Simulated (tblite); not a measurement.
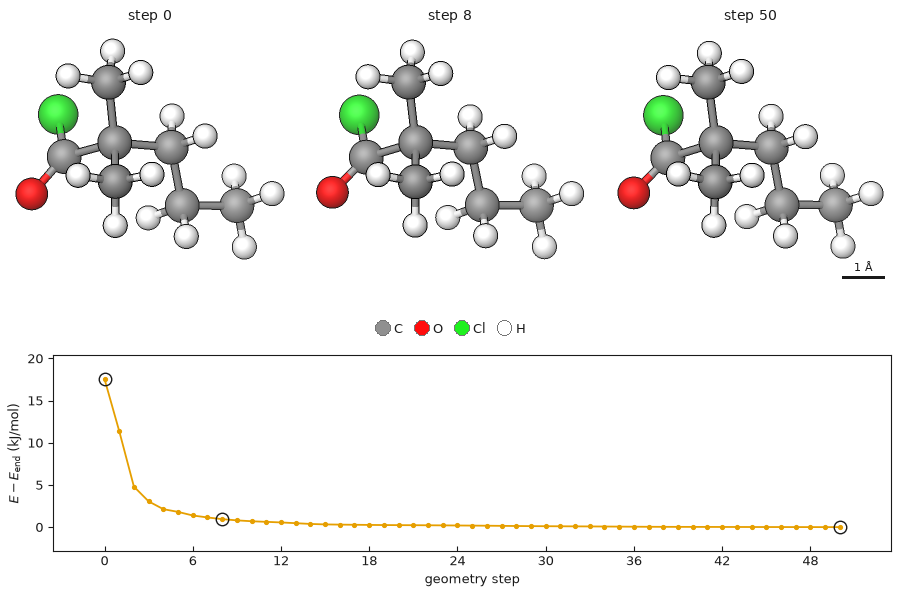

Frames of a relaxation of C₇H₁₃ClO, marked on the history of the run. A ball-and-stick model, seen from a free direction.

All numbers below come from tblite, GFN2-xTB geometry optimisation, gas phase. 

Question: Describe the path.

Answer: The Cl atom moves most after the best rigid fit: 0.13 Å. By element the largest moves are Cl 0.13 Å, H 0.11 Å, C 0.10 Å, O 0.10 Å. Some distances before and after: C–O 1.220 → 1.184 Å, C–C 1.540 → 1.507 Å, C–Cl 1.746 → 1.777 Å, C–C 1.561 → 1.541 Å. Among the angles between lasting bonds that change: C–C–O 121.8° → 128.3°, O–C–Cl 124.0° → 118.4°, C–C–C 106.5° → 109.5°. The energy falls by 17.6 kJ/mol in 50 geometry steps. From step 0 to 8: a C atom moves most (0.07 Å), energy −16.6 kJ/mol. From step 8 to 50: the Cl atom moves most (0.10 Å), energy −0.95 kJ/mol.
